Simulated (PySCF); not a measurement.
**Excited-state calculation, with input and output: C$_{3}$H$_{20}$S$_{13}$Ti$_{3}$**

System: C$_{3}$H$_{20}$S$_{13}$Ti$_{3}$.
Method: TDA PBE0/def2-SVP, vertical, gas phase, core orbitals frozen in the response, virtual orbitals cut by energy (PySCF 2.14.0).

The geometry comes from this level: GFN1-xTB.

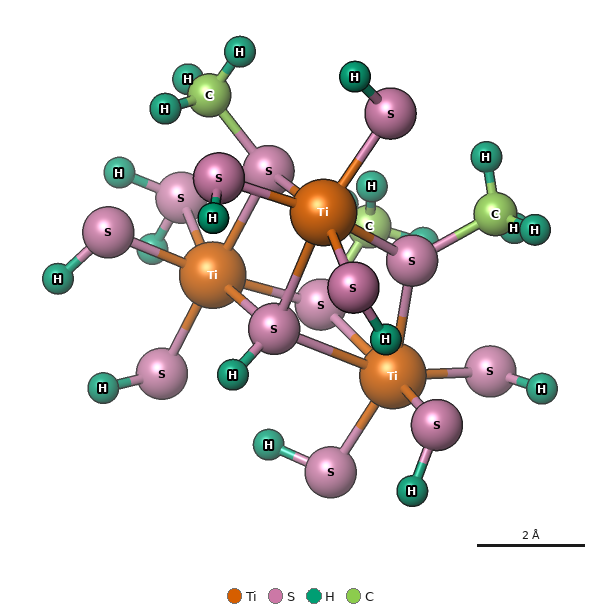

Figure 1. The structure (ball-and-stick view, seen at a tilt). Sticks mark near contacts. Bond lengths as drawn: C–H 1.09 Å, C–S 1.82 Å, H–S 1.32 to 1.33 Å and S–Ti 2.26 to 2.74 Å.

## Results in brief

- outcome: converged
- total energy: −7847.140351 hartree
- HOMO: −6.35 eV
- LUMO: −3.51 eV
- dipole moment: 6.92 D
- mean polarisability: 391.30 a.u.
- lowest singlet excitation: 2.07 eV
- hardware: 2 CPU threads, shared host
- wall time: 2.7 min (CPU time 5.2 min)
- peak memory: 1.5 GiB

## Input file
```
{"job": {"kind": "uv", "basis": "def2-SVP", "grid": 1, "kgrid": 0, "vcut": 1.5, "nstates": 6, "ntriplets": 2, "tda": true, "delta": [], "pop": true, "xc": "PBE0"}, "charge": 0, "multiplicity": 1}
Ti     0.210112    -1.927554     0.683683
Ti    -1.918991     1.397948     0.423718
Ti     2.259685     1.416621     0.620021
S     -1.378504    -0.854727    -0.749552
S      0.423193    -3.923264    -1.183073
S      0.119217     0.229424     1.757473
S     -1.554022    -3.104765     1.548219
S      1.977395    -0.873605    -0.516561
S      1.782014    -2.961143     1.978817
S     -3.604090     0.274609     1.431003
S      0.218234     1.983293    -0.545552
S     -2.988876     2.301145    -1.355584
S     -1.816759     3.040996     1.986911
S      3.575372     0.353671     2.127998
S      3.659019     2.088299    -1.029629
S      1.976668     3.324164     1.826351
H      1.367372    -4.630433    -0.597303
H     -0.547454    -4.688166    -0.725061
H      2.691602     3.138585     2.923713
H     -4.268498     2.194076    -1.043527
H      1.174062    -3.403081     3.066559
H      3.060840    -0.868817     2.160722
H     -1.054980    -3.916765     2.467651
H     -3.805605     0.933216     2.558757
H      3.676302     3.399373    -0.863342
H     -0.511946     3.285543     2.025014
C      0.329210     2.920426    -2.101499
H      0.311197     3.988990    -1.891026
H     -0.515559     2.660759    -2.736429
H      1.261307     2.663629    -2.602868
C      1.616199    -0.693895    -2.289205
H      1.710099    -1.664281    -2.772992
H      2.336505    -0.000644    -2.719510
H      0.605809    -0.309377    -2.435065
C     -2.882720    -1.825647    -1.072677
H     -2.612013    -2.751420    -1.577834
H     -3.533070    -1.238384    -1.717851
H     -3.403637    -2.057266    -0.144416
H      0.050959     0.119319     3.081008
```

The first line tells a small driver script what to run in PySCF; the rest is the geometry in Å.

Launch command:
```bash
OMP_NUM_THREADS=2 python <driver script> task.json out
```

## Log
```
start: PBE on a coarse grid of 156745 points
cycle   1  E = -7846.4684863085  dE =  1.843e+00  |g| = 7.815e-01  |ddm| = 7.368e+00
cycle   2  E = -7843.5698582520  dE =  2.899e+00  |g| = 3.553e+00  |ddm| = 4.183e+00
cycle   3  E = -7846.0372550959  dE = -2.467e+00  |g| = 1.357e+00  |ddm| = 3.482e+00
cycle   4  E = -7845.6288280656  dE =  4.084e-01  |g| = 2.339e+00  |ddm| = 2.936e+00
cycle   5  E = -7844.3097508017  dE =  1.319e+00  |g| = 2.984e+00  |ddm| = 2.524e+00
cycle   6  E = -7844.5342703559  dE = -2.245e-01  |g| = 2.932e+00  |ddm| = 5.042e-01
cycle   7  E = -7844.6966529110  dE = -1.624e-01  |g| = 2.813e+00  |ddm| = 1.358e-01
cycle   8  E = -7846.5305179078  dE = -1.834e+00  |g| = 7.830e-01  |ddm| = 2.333e+00
cycle   9  E = -7846.6237360374  dE = -9.322e-02  |g| = 4.289e-01  |ddm| = 6.600e-01
cycle  10  E = -7846.6368962239  dE = -1.316e-02  |g| = 3.431e-01  |ddm| = 6.236e-01
cycle  11  E = -7846.6647279457  dE = -2.783e-02  |g| = 1.593e-01  |ddm| = 5.254e-01
cycle  12  E = -7846.6689085928  dE = -4.181e-03  |g| = 1.101e-01  |ddm| = 2.538e-01
cycle  13  E = -7846.6689112910  dE = -2.698e-06  |g| = 1.167e-01  |ddm| = 1.836e-01
cycle  14  E = -7846.6722943170  dE = -3.383e-03  |g| = 2.414e-02  |ddm| = 9.796e-02
cycle  15  E = -7846.6724317922  dE = -1.375e-04  |g| = 1.164e-02  |ddm| = 2.958e-02
cycle  16  E = -7846.6724662879  dE = -3.450e-05  |g| = 3.555e-03  |ddm| = 1.207e-02
final grid: 156745 points
cycle  17  E = -7847.0594068851  dE =  5.740e-02  |g| = 5.283e-01  |ddm| = 7.282e-01
cycle  18  E = -7841.2787557381  dE =  5.781e+00  |g| = 5.696e+00  |ddm| = 3.964e+00
cycle  19  E = -7847.0127786002  dE = -5.734e+00  |g| = 7.177e-01  |ddm| = 3.029e+00
cycle  20  E = -7847.0871782836  dE = -7.440e-02  |g| = 4.620e-01  |ddm| = 6.765e-01
cycle  21  E = -7847.1392080499  dE = -5.203e-02  |g| = 6.216e-02  |ddm| = 4.001e-01
cycle  22  E = -7847.1401585881  dE = -9.505e-04  |g| = 2.496e-02  |ddm| = 7.786e-02
cycle  23  E = -7847.1401810882  dE = -2.250e-05  |g| = 2.410e-02  |ddm| = 4.465e-02
cycle  24  E = -7847.1403339031  dE = -1.528e-04  |g| = 5.632e-03  |ddm| = 2.712e-02
cycle  25  E = -7847.1403450235  dE = -1.112e-05  |g| = 2.951e-03  |ddm| = 7.904e-03
cycle  26  E = -7847.1403525107  dE = -7.487e-06  |g| = 9.289e-04  |ddm| = 3.097e-03
cycle  27  E = -7847.1403463600  dE =  6.151e-06  |g| = 4.515e-04  |ddm| = 2.104e-03
cycle  28  E = -7847.1403532196  dE = -6.860e-06  |g| = 1.885e-04  |ddm| = 8.198e-04
cycle  29  E = -7847.1403514641  dE =  1.756e-06  |g| = 1.214e-04  |ddm| = 4.035e-04
cycle  30  E = -7847.1403507162  dE =  7.478e-07  |g| = 9.845e-05  |ddm| = 2.434e-04
converged SCF energy = -7847.1403507162

Static polarisability (au): isotropic 391.298, principal 332.989 410.020 430.884

Singlet excitations
state   eV       nm        f      main configurations
  1   2.0657    600.2   0.00215   H->L 0.68, H-1->L 0.22
  2   2.1170    585.7   0.00251   H-1->L 0.67, H->L 0.25
  3   2.1991    563.8   0.00716   H->L+3 0.41, H->L+2 0.31, H->L+6 0.15
  4   2.2489    551.3   0.00223   H->L+1 0.40, H->L+4 0.13, H-1->L+1 0.13
  5   2.2683    546.6   0.00005   H-1->L+1 0.23, H->L+4 0.14, H-1->L+3 0.13
  6   2.3040    538.1   0.00697   H-1->L+2 0.35, H-1->L+3 0.15, H-1->L+1 0.12

Triplet excitations (Tamm-Dancoff, eV): 1.8756 2.0069
```

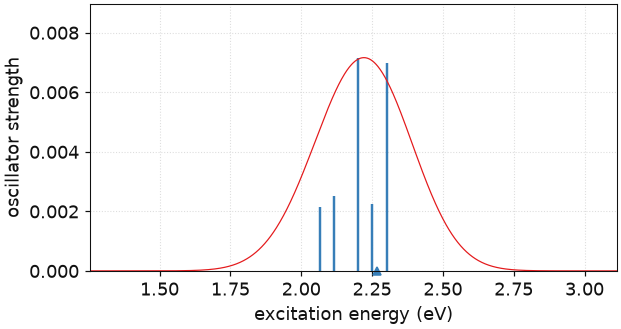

Figure 2. Computed excitations as sticks (degenerate states added up, dark ones marked on the axis), with a Gaussian envelope of 0.35 eV full width at half maximum, scaled to the tallest. Of the 6 states the lowest lies at 2.07 eV (f = 0.002); the strongest line is at 2.20 eV, or 564 nm (f = 0.007).

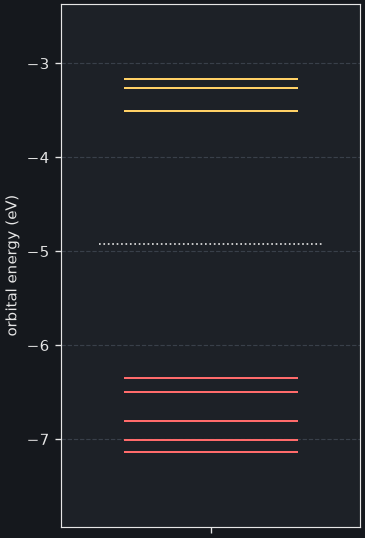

Figure 3. Orbital energies near the frontier; the dotted line parts filled from empty levels, and levels within 0.02 eV of each other stand side by side. Highest filled −6.35 eV, lowest empty −3.51 eV, 2.84 eV apart.

Hardware used: 2 threads of AMD EPYC 7R13. The machine was shared with other jobs.
